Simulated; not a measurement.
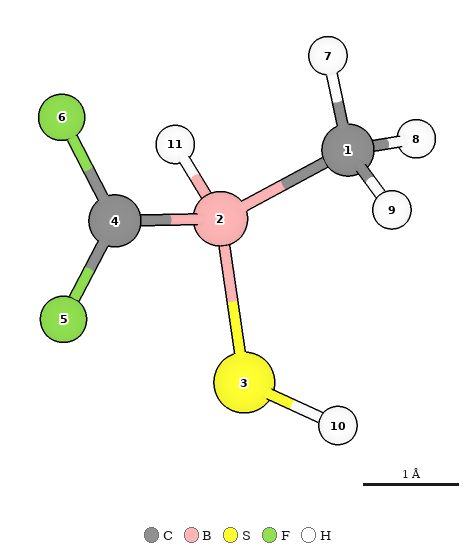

**Figure 1.** The structure as given in the input (ball-and-stick view, seen at a tilt; atoms are numbered from 1 in the order of the input).

**Molecular dynamics of C₂H₅BF₂S (part 1 of 3)**

The run: molecular dynamics of C₂H₅BF₂S. Method and program: RKS BLYP-D4/6-31G*.

It belongs to a series of runs on one base structure; here: dynamics from the highest image of the converged band. Figures and captions count atoms from 1; the log counts them from 0 in places.

Input file
```yaml
crystal:
  periodic: [false, false, false]
  atoms:
    - { symbol: C, position_ang: [0.127055, -0.900578, -0.922136] }
    - { symbol: B, position_ang: [-0.521265, 0.096167, 0.239582] }
    - { symbol: S, position_ang: [-0.60076, -0.593014, 2.034086] }
    - { symbol: C, position_ang: [0.229676, 1.458446, 0.164598] }
    - { symbol: F, position_ang: [1.006786, 2.008357, 1.062405] }
    - { symbol: F, position_ang: [0.16119, 2.266446, -0.873493] }
    - { symbol: H, position_ang: [0.12076, -0.453064, -1.92978] }
    - { symbol: H, position_ang: [-0.503695, -1.80323, -0.934124] }
    - { symbol: H, position_ang: [1.159546, -1.199841, -0.675588] }
    - { symbol: H, position_ang: [0.532147, -1.351864, 1.988816] }
    - { symbol: H, position_ang: [-1.646039, 0.415176, -0.133666] }
basis:
  gaussian: { orbitals: "6-31G*" }
hamiltonian:
  xc: blyp
  dispersion: d4
md:
  timestep: 0.5
  n_steps: 188
  ensemble: nve
  temperature: 300.0
  initial_velocities: maxwell_boltzmann
  seed: 4105
```

Run as:
```bash
dft run input.yaml --threads 2 --pin off --max-ram 3072MiB --backend cpu --events-out ev --progress --plain --runs-dir out
```

What the program printed
```
Engine: dft, x86_64-unknown-linux-gnu
Functional definition: BLYP
  parameter beta = 0.0042
  parameter a = 0.04918
  parameter b = 0.132
  parameter c = 0.2533
  parameter d = 0.349
  exchange = b88_x(beta = beta)
  correlation = lyp_c(a = a, b = b, c = c, d = d)
1161 factors; their error is unknown
mean field evaluation 1: about -19089.0278 eV, gradient 5.6e1 eV
mean field evaluation 2: about -19045.5360 eV, gradient 1.2e2 eV
mean field evaluation 4: about -19097.1961 eV, gradient 6.6e0 eV
mean field evaluation 8: about -19097.3096 eV, gradient 2.1e-1 eV
mean field evaluation 16: about -19097.2298 eV, gradient 9.0e-4 eV
mean field -19097.22984579 eV, -701.8102522653 hartree, gradient 3.8e-5 eV, S^2 0.000000; 1 other end points of the search recorded, 0 dependent functions left out
the calculation of the forces begins
reference -19097.23013611 eV, -701.8102629346 hartree; 28, 28 occupied and 76, 76 virtual orbitals, 1161 factors
md step     0: t =     0.00 fs  T =   300.0 K  F+E_penalty+E_count = -19097.74901784 eV  E_kin = 0.349002 eV  conserved = -19097.40001584 eV  (49 SCF iters)
these checks for a lower state are left out or cut short: starts, cluster_reference, orbital_swaps, neighbouring_geometries, increment
1161 factors; their error is unknown
mean field evaluation 32: about -19097.2223 eV, gradient 1.9e-5 eV
mean field -19097.22227645 eV, -701.8099740975 hartree, gradient 1.9e-5 eV, S^2 0.000000; 0 other end points of the search recorded, 0 dependent functions left out
the calculation of the forces begins
reference -19097.22256631 eV, -701.8099847496 hartree; 28, 28 occupied and 76, 76 virtual orbitals, 1161 factors
md step     1: t =     0.50 fs  T =   293.8 K  F+E_penalty+E_count = -19097.74170782 eV  E_kin = 0.341750 eV  conserved = -19097.39995791 eV  (33 SCF iters, 3 dispersion substeps)
[... from here on the SCF iterations and repeated set-up lines of each step are left out, up to the last step ...]
md step     2: t =     1.00 fs  T =   276.2 K  F+E_penalty+E_count = -19097.72105578 eV  E_kin = 0.321356 eV  conserved = -19097.39970003 eV  (33 SCF iters, 3 dispersion substeps)
md step     3: t =     1.50 fs  T =   250.9 K  F+E_penalty+E_count = -19097.69123741 eV  E_kin = 0.291939 eV  conserved = -19097.39929866 eV  (33 SCF iters, 3 dispersion substeps)
md step     4: t =     2.00 fs  T =   223.3 K  F+E_penalty+E_count = -19097.65859736 eV  E_kin = 0.259726 eV  conserved = -19097.39887108 eV  (33 SCF iters, 3 dispersion substeps)
md step     5: t =     2.50 fs  T =   198.8 K  F+E_penalty+E_count = -19097.62982596 eV  E_kin = 0.231270 eV  conserved = -19097.39855638 eV  (33 SCF iters, 3 dispersion substeps)
md step     6: t =     3.00 fs  T =   181.7 K  F+E_penalty+E_count = -19097.60982669 eV  E_kin = 0.211371 eV  conserved = -19097.39845578 eV  (32 SCF iters, 3 dispersion substeps)
md step     7: t =     3.50 fs  T =   173.3 K  F+E_penalty+E_count = -19097.60017995 eV  E_kin = 0.201595 eV  conserved = -19097.39858497 eV  (33 SCF iters, 3 dispersion substeps)
md step     8: t =     4.00 fs  T =   171.9 K  F+E_penalty+E_count = -19097.59890108 eV  E_kin = 0.200030 eV  conserved = -19097.39887070 eV  (33 SCF iters, 3 dispersion substeps)
md step     9: t =     4.50 fs  T =   173.9 K  F+E_penalty+E_count = -19097.60154374 eV  E_kin = 0.202352 eV  conserved = -19097.39919126 eV  (33 SCF iters, 3 dispersion substeps)
md step    10: t =     5.00 fs  T =   175.0 K  F+E_penalty+E_count = -19097.60305455 eV  E_kin = 0.203622 eV  conserved = -19097.39943258 eV  (33 SCF iters, 3 dispersion substeps)
md step    11: t =     5.50 fs  T =   171.9 K  F+E_penalty+E_count = -19097.59954425 eV  E_kin = 0.200017 eV  conserved = -19097.39952746 eV  (33 SCF iters, 3 dispersion substeps)
md step    12: t =     6.00 fs  T =   163.2 K  F+E_penalty+E_count = -19097.58936250 eV  E_kin = 0.189896 eV  conserved = -19097.39946607 eV  (33 SCF iters, 3 dispersion substeps)
md step    13: t =     6.50 fs  T =   149.6 K  F+E_penalty+E_count = -19097.57328975 eV  E_kin = 0.174005 eV  conserved = -19097.39928497 eV  (33 SCF iters, 3 dispersion substeps)
md step    14: t =     7.00 fs  T =   133.2 K  F+E_penalty+E_count = -19097.55400915 eV  E_kin = 0.154966 eV  conserved = -19097.39904364 eV  (33 SCF iters, 3 dispersion substeps)
md step    15: t =     7.50 fs  T =   117.2 K  F+E_penalty+E_count = -19097.53519224 eV  E_kin = 0.136387 eV  conserved = -19097.39880495 eV  (33 SCF iters, 3 dispersion substeps)
md step    16: t =     8.00 fs  T =   104.8 K  F+E_penalty+E_count = -19097.52051339 eV  E_kin = 0.121892 eV  conserved = -19097.39862132 eV  (33 SCF iters, 3 dispersion substeps)
md step    17: t =     8.50 fs  T =    98.2 K  F+E_penalty+E_count = -19097.51281851 eV  E_kin = 0.114291 eV  conserved = -19097.39852708 eV  (34 SCF iters, 3 dispersion substeps)
md step    18: t =     9.00 fs  T =    98.9 K  F+E_penalty+E_count = -19097.51357097 eV  E_kin = 0.115035 eV  conserved = -19097.39853619 eV  (34 SCF iters, 3 dispersion substeps)
md step    19: t =     9.50 fs  T =   106.6 K  F+E_penalty+E_count = -19097.52262139 eV  E_kin = 0.123979 eV  conserved = -19097.39864249 eV  (34 SCF iters, 3 dispersion substeps)
md step    20: t =    10.00 fs  T =   119.9 K  F+E_penalty+E_count = -19097.53830463 eV  E_kin = 0.139484 eV  conserved = -19097.39882021 eV  (33 SCF iters, 3 dispersion substeps)
md step    21: t =    10.50 fs  T =   136.5 K  F+E_penalty+E_count = -19097.55784353 eV  E_kin = 0.158814 eV  conserved = -19097.39902932 eV  (33 SCF iters, 3 dispersion substeps)
md step    22: t =    11.00 fs  T =   153.7 K  F+E_penalty+E_count = -19097.57799123 eV  E_kin = 0.178770 eV  conserved = -19097.39922117 eV  (33 SCF iters, 3 dispersion substeps)
md step    23: t =    11.50 fs  T =   168.9 K  F+E_penalty+E_count = -19097.59579735 eV  E_kin = 0.196447 eV  conserved = -19097.39935073 eV  (33 SCF iters, 3 dispersion substeps)
md step    24: t =    12.00 fs  T =   180.4 K  F+E_penalty+E_count = -19097.60930382 eV  E_kin = 0.209911 eV  conserved = -19097.39939268 eV  (33 SCF iters, 3 dispersion substeps)
md step    25: t =    12.50 fs  T =   187.9 K  F+E_penalty+E_count = -19097.61792749 eV  E_kin = 0.218573 eV  conserved = -19097.39935414 eV  (32 SCF iters, 3 dispersion substeps)
md step    26: t =    13.00 fs  T =   191.7 K  F+E_penalty+E_count = -19097.62233884 eV  E_kin = 0.223064 eV  conserved = -19097.39927492 eV  (33 SCF iters, 3 dispersion substeps)
md step    27: t =    13.50 fs  T =   193.1 K  F+E_penalty+E_count = -19097.62384655 eV  E_kin = 0.224638 eV  conserved = -19097.39920863 eV  (33 SCF iters, 3 dispersion substeps)
md step    28: t =    14.00 fs  T =   192.9 K  F+E_penalty+E_count = -19097.62358294 eV  E_kin = 0.224394 eV  conserved = -19097.39918882 eV  (32 SCF iters, 3 dispersion substeps)
md step    29: t =    14.50 fs  T =   191.5 K  F+E_penalty+E_count = -19097.62196722 eV  E_kin = 0.222755 eV  conserved = -19097.39921203 eV  (49 SCF iters, 3 dispersion substeps)
md step    30: t =    15.00 fs  T =   188.7 K  F+E_penalty+E_count = -19097.61874695 eV  E_kin = 0.219506 eV  conserved = -19097.39924123 eV  (32 SCF iters, 3 dispersion substeps)
md step    31: t =    15.50 fs  T =   184.2 K  F+E_penalty+E_count = -19097.61353511 eV  E_kin = 0.214299 eV  conserved = -19097.39923574 eV  (32 SCF iters, 3 dispersion substeps)
md step    32: t =    16.00 fs  T =   178.1 K  F+E_penalty+E_count = -19097.60640893 eV  E_kin = 0.207227 eV  conserved = -19097.39918212 eV  (32 SCF iters, 3 dispersion substeps)
md step    33: t =    16.50 fs  T =   171.1 K  F+E_penalty+E_count = -19097.59814101 eV  E_kin = 0.199044 eV  conserved = -19097.39909748 eV  (32 SCF iters, 3 dispersion substeps)
md step    34: t =    17.00 fs  T =   164.1 K  F+E_penalty+E_count = -19097.58996641 eV  E_kin = 0.190951 eV  conserved = -19097.39901521 eV  (32 SCF iters, 3 dispersion substeps)
md step    35: t =    17.50 fs  T =   158.3 K  F+E_penalty+E_count = -19097.58310037 eV  E_kin = 0.184138 eV  conserved = -19097.39896259 eV  (32 SCF iters, 3 dispersion substeps)
md step    36: t =    18.00 fs  T =   154.2 K  F+E_penalty+E_count = -19097.57832959 eV  E_kin = 0.179382 eV  conserved = -19097.39894789 eV  (32 SCF iters, 3 dispersion substeps)
md step    37: t =    18.50 fs  T =   152.1 K  F+E_penalty+E_count = -19097.57586673 eV  E_kin = 0.176903 eV  conserved = -19097.39896325 eV  (32 SCF iters, 3 dispersion substeps)
md step    38: t =    19.00 fs  T =   151.7 K  F+E_penalty+E_count = -19097.57544511 eV  E_kin = 0.176450 eV  conserved = -19097.39899494 eV  (32 SCF iters, 3 dispersion substeps)
md step    39: t =    19.50 fs  T =   152.6 K  F+E_penalty+E_count = -19097.57651087 eV  E_kin = 0.177477 eV  conserved = -19097.39903377 eV  (32 SCF iters, 3 dispersion substeps)
md step    40: t =    20.00 fs  T =   154.1 K  F+E_penalty+E_count = -19097.57837153 eV  E_kin = 0.179296 eV  conserved = -19097.39907602 eV  (32 SCF iters, 3 dispersion substeps)
md step    41: t =    20.50 fs  T =   155.7 K  F+E_penalty+E_count = -19097.58026336 eV  E_kin = 0.181142 eV  conserved = -19097.39912167 eV  (32 SCF iters, 3 dispersion substeps)
md step    42: t =    21.00 fs  T =   156.6 K  F+E_penalty+E_count = -19097.58138145 eV  E_kin = 0.182215 eV  conserved = -19097.39916631 eV  (32 SCF iters, 3 dispersion substeps)
md step    43: t =    21.50 fs  T =   156.3 K  F+E_penalty+E_count = -19097.58097287 eV  E_kin = 0.181775 eV  conserved = -19097.39919771 eV  (32 SCF iters, 3 dispersion substeps)
md step    44: t =    22.00 fs  T =   154.2 K  F+E_penalty+E_count = -19097.57855271 eV  E_kin = 0.179358 eV  conserved = -19097.39919490 eV  (33 SCF iters, 3 dispersion substeps)
md step    45: t =    22.50 fs  T =   150.5 K  F+E_penalty+E_count = -19097.57422759 eV  E_kin = 0.175090 eV  conserved = -19097.39913784 eV  (33 SCF iters, 3 dispersion substeps)
md step    46: t =    23.00 fs  T =   146.1 K  F+E_penalty+E_count = -19097.56898658 eV  E_kin = 0.169966 eV  conserved = -19097.39902091 eV  (33 SCF iters, 3 dispersion substeps)
md step    47: t =    23.50 fs  T =   142.6 K  F+E_penalty+E_count = -19097.56474443 eV  E_kin = 0.165876 eV  conserved = -19097.39886821 eV  (33 SCF iters, 3 dispersion substeps)
md step    48: t =    24.00 fs  T =   142.0 K  F+E_penalty+E_count = -19097.56393236 eV  E_kin = 0.165197 eV  conserved = -19097.39873553 eV  (33 SCF iters, 3 dispersion substeps)
md step    49: t =    24.50 fs  T =   146.1 K  F+E_penalty+E_count = -19097.56862124 eV  E_kin = 0.169929 eV  conserved = -19097.39869195 eV  (33 SCF iters, 3 dispersion substeps)
md step    50: t =    25.00 fs  T =   155.3 K  F+E_penalty+E_count = -19097.57946825 eV  E_kin = 0.180684 eV  conserved = -19097.39878407 eV  (33 SCF iters, 3 dispersion substeps)
md step    51: t =    25.50 fs  T =   168.5 K  F+E_penalty+E_count = -19097.59502078 eV  E_kin = 0.196015 eV  conserved = -19097.39900555 eV  (32 SCF iters, 3 dispersion substeps)
md step    52: t =    26.00 fs  T =   182.7 K  F+E_penalty+E_count = -19097.61183914 eV  E_kin = 0.212548 eV  conserved = -19097.39929157 eV  (32 SCF iters, 3 dispersion substeps)
md step    53: t =    26.50 fs  T =   194.2 K  F+E_penalty+E_count = -19097.62550147 eV  E_kin = 0.225955 eV  conserved = -19097.39954658 eV  (33 SCF iters, 3 dispersion substeps)
md step    54: t =    27.00 fs  T =   199.8 K  F+E_penalty+E_count = -19097.63207115 eV  E_kin = 0.232385 eV  conserved = -19097.39968569 eV  (33 SCF iters, 3 dispersion substeps)
md step    55: t =    27.50 fs  T =   197.5 K  F+E_penalty+E_count = -19097.62939765 eV  E_kin = 0.229729 eV  conserved = -19097.39966893 eV  (33 SCF iters, 3 dispersion substeps)
md step    56: t =    28.00 fs  T =   187.6 K  F+E_penalty+E_count = -19097.61775765 eV  E_kin = 0.218251 eV  conserved = -19097.39950656 eV  (33 SCF iters, 3 dispersion substeps)
md step    57: t =    28.50 fs  T =   172.3 K  F+E_penalty+E_count = -19097.59970643 eV  E_kin = 0.200457 eV  conserved = -19097.39924955 eV  (33 SCF iters, 3 dispersion substeps)
md step    58: t =    29.00 fs  T =   155.0 K  F+E_penalty+E_count = -19097.57929509 eV  E_kin = 0.180328 eV  conserved = -19097.39896736 eV  (33 SCF iters, 3 dispersion substeps)
md step    59: t =    29.50 fs  T =   139.5 K  F+E_penalty+E_count = -19097.56097350 eV  E_kin = 0.162244 eV  conserved = -19097.39872971 eV  (33 SCF iters, 3 dispersion substeps)
md step    60: t =    30.00 fs  T =   128.9 K  F+E_penalty+E_count = -19097.54848921 eV  E_kin = 0.149899 eV  conserved = -19097.39859029 eV  (50 SCF iters, 3 dispersion substeps)
md step    61: t =    30.50 fs  T =   125.0 K  F+E_penalty+E_count = -19097.54402927 eV  E_kin = 0.145450 eV  conserved = -19097.39857910 eV  (35 SCF iters, 3 dispersion substeps)
md step    62: t =    31.00 fs  T =   128.1 K  F+E_penalty+E_count = -19097.54774964 eV  E_kin = 0.149053 eV  conserved = -19097.39869645 eV  (35 SCF iters, 3 dispersion substeps)
md step    63: t =    31.50 fs  T =   136.6 K  F+E_penalty+E_count = -19097.55777292 eV  E_kin = 0.158859 eV  conserved = -19097.39891347 eV  (35 SCF iters, 3 dispersion substeps)
md step    64: t =    32.00 fs  T =   147.4 K  F+E_penalty+E_count = -19097.57065690 eV  E_kin = 0.171481 eV  conserved = -19097.39917554 eV  (35 SCF iters, 3 dispersion substeps)
md step    65: t =    32.50 fs  T =   157.2 K  F+E_penalty+E_count = -19097.58225976 eV  E_kin = 0.182845 eV  conserved = -19097.39941493 eV  (35 SCF iters, 3 dispersion substeps)
md step    66: t =    33.00 fs  T =   162.7 K  F+E_penalty+E_count = -19097.58881885 eV  E_kin = 0.189254 eV  conserved = -19097.39956459 eV  (35 SCF iters, 3 dispersion substeps)
md step    67: t =    33.50 fs  T =   162.0 K  F+E_penalty+E_count = -19097.58799834 eV  E_kin = 0.188421 eV  conserved = -19097.39957715 eV  (35 SCF iters, 3 dispersion substeps)
md step    68: t =    34.00 fs  T =   154.9 K  F+E_penalty+E_count = -19097.57962203 eV  E_kin = 0.180182 eV  conserved = -19097.39944022 eV  (35 SCF iters, 3 dispersion substeps)
md step    69: t =    34.50 fs  T =   143.3 K  F+E_penalty+E_count = -19097.56584439 eV  E_kin = 0.166657 eV  conserved = -19097.39918733 eV  (35 SCF iters, 3 dispersion substeps)
md step    70: t =    35.00 fs  T =   130.4 K  F+E_penalty+E_count = -19097.55060799 eV  E_kin = 0.151713 eV  conserved = -19097.39889487 eV  (35 SCF iters, 3 dispersion substeps)
md step    71: t =    35.50 fs  T =   120.2 K  F+E_penalty+E_count = -19097.53844858 eV  E_kin = 0.139789 eV  conserved = -19097.39865969 eV  (33 SCF iters, 3 dispersion substeps)
md step    72: t =    36.00 fs  T =   115.6 K  F+E_penalty+E_count = -19097.53300414 eV  E_kin = 0.134444 eV  conserved = -19097.39856046 eV  (35 SCF iters, 3 dispersion substeps)
md step    73: t =    36.50 fs  T =   117.9 K  F+E_penalty+E_count = -19097.53581121 eV  E_kin = 0.137189 eV  conserved = -19097.39862227 eV  (35 SCF iters, 3 dispersion substeps)
md step    74: t =    37.00 fs  T =   126.5 K  F+E_penalty+E_count = -19097.54591333 eV  E_kin = 0.147105 eV  conserved = -19097.39880787 eV  (35 SCF iters, 3 dispersion substeps)
md step    75: t =    37.50 fs  T =   138.7 K  F+E_penalty+E_count = -19097.56041562 eV  E_kin = 0.161375 eV  conserved = -19097.39904096 eV  (34 SCF iters, 3 dispersion substeps)
md step    76: t =    38.00 fs  T =   151.6 K  F+E_penalty+E_count = -19097.57564532 eV  E_kin = 0.176401 eV  conserved = -19097.39924469 eV  (34 SCF iters, 3 dispersion substeps)
md step    77: t =    38.50 fs  T =   162.4 K  F+E_penalty+E_count = -19097.58834622 eV  E_kin = 0.188975 eV  conserved = -19097.39937086 eV  (34 SCF iters, 3 dispersion substeps)
md step    78: t =    39.00 fs  T =   169.4 K  F+E_penalty+E_count = -19097.59645995 eV  E_kin = 0.197053 eV  conserved = -19097.39940709 eV  (34 SCF iters, 3 dispersion substeps)
md step    79: t =    39.50 fs  T =   171.9 K  F+E_penalty+E_count = -19097.59935871 eV  E_kin = 0.199990 eV  conserved = -19097.39936839 eV  (34 SCF iters, 3 dispersion substeps)
md step    80: t =    40.00 fs  T =   170.5 K  F+E_penalty+E_count = -19097.59764449 eV  E_kin = 0.198363 eV  conserved = -19097.39928159 eV  (34 SCF iters, 3 dispersion substeps)
md step    81: t =    40.50 fs  T =   166.4 K  F+E_penalty+E_count = -19097.59272865 eV  E_kin = 0.193552 eV  conserved = -19097.39917646 eV  (34 SCF iters, 3 dispersion substeps)
md step    82: t =    41.00 fs  T =   161.0 K  F+E_penalty+E_count = -19097.58635546 eV  E_kin = 0.187277 eV  conserved = -19097.39907853 eV  (35 SCF iters, 3 dispersion substeps)
md step    83: t =    41.50 fs  T =   155.7 K  F+E_penalty+E_count = -19097.58017255 eV  E_kin = 0.181164 eV  conserved = -19097.39900854 eV  (34 SCF iters, 3 dispersion substeps)
md step    84: t =    42.00 fs  T =   151.6 K  F+E_penalty+E_count = -19097.57538885 eV  E_kin = 0.176410 eV  conserved = -19097.39897876 eV  (34 SCF iters, 3 dispersion substeps)
md step    85: t =    42.50 fs  T =   149.2 K  F+E_penalty+E_count = -19097.57256033 eV  E_kin = 0.173566 eV  conserved = -19097.39899396 eV  (34 SCF iters, 3 dispersion substeps)
md step    86: t =    43.00 fs  T =   148.3 K  F+E_penalty+E_count = -19097.57151930 eV  E_kin = 0.172471 eV  conserved = -19097.39904788 eV  (34 SCF iters, 3 dispersion substeps)
md step    87: t =    43.50 fs  T =   148.1 K  F+E_penalty+E_count = -19097.57146840 eV  E_kin = 0.172342 eV  conserved = -19097.39912598 eV  (35 SCF iters, 3 dispersion substeps)
md step    88: t =    44.00 fs  T =   147.9 K  F+E_penalty+E_count = -19097.57122258 eV  E_kin = 0.172017 eV  conserved = -19097.39920540 eV  (35 SCF iters, 3 dispersion substeps)
md step    89: t =    44.50 fs  T =   146.4 K  F+E_penalty+E_count = -19097.56958039 eV  E_kin = 0.170323 eV  conserved = -19097.39925767 eV  (52 SCF iters, 3 dispersion substeps)
md step    90: t =    45.00 fs  T =   143.1 K  F+E_penalty+E_count = -19097.56576853 eV  E_kin = 0.166512 eV  conserved = -19097.39925698 eV  (35 SCF iters, 3 dispersion substeps)
md step    91: t =    45.50 fs  T =   138.1 K  F+E_penalty+E_count = -19097.55983017 eV  E_kin = 0.160636 eV  conserved = -19097.39919396 eV  (35 SCF iters, 3 dispersion substeps)
md step    92: t =    46.00 fs  T =   132.1 K  F+E_penalty+E_count = -19097.55275385 eV  E_kin = 0.153668 eV  conserved = -19097.39908573 eV  (34 SCF iters, 3 dispersion substeps)
md step    93: t =    46.50 fs  T =   126.5 K  F+E_penalty+E_count = -19097.54618733 eV  E_kin = 0.147212 eV  conserved = -19097.39897547 eV  (34 SCF iters, 3 dispersion substeps)
md step    94: t =    47.00 fs  T =   122.8 K  F+E_penalty+E_count = -19097.54178002 eV  E_kin = 0.142870 eV  conserved = -19097.39890982 eV  (34 SCF iters, 3 dispersion substeps)
md step    95: t =    47.50 fs  T =   121.7 K  F+E_penalty+E_count = -19097.54048005 eV  E_kin = 0.141568 eV  conserved = -19097.39891230 eV  (34 SCF iters, 3 dispersion substeps)
md step    96: t =    48.00 fs  T =   123.1 K  F+E_penalty+E_count = -19097.54218834 eV  E_kin = 0.143220 eV  conserved = -19097.39896876 eV  (33 SCF iters, 3 dispersion substeps)
md step    97: t =    48.50 fs  T =   126.3 K  F+E_penalty+E_count = -19097.54597171 eV  E_kin = 0.146933 eV  conserved = -19097.39903850 eV  (34 SCF iters, 3 dispersion substeps)
```

The BLYP-D4/6-31G* dynamics run behind this (11 atoms in its input) took 6.4 min of wall time on 2 threads of Intel Xeon Platinum 8259CL (Skylake/Cascade Lake), with a peak memory of 0.16 GiB. The host was shared, and the program was a development build.
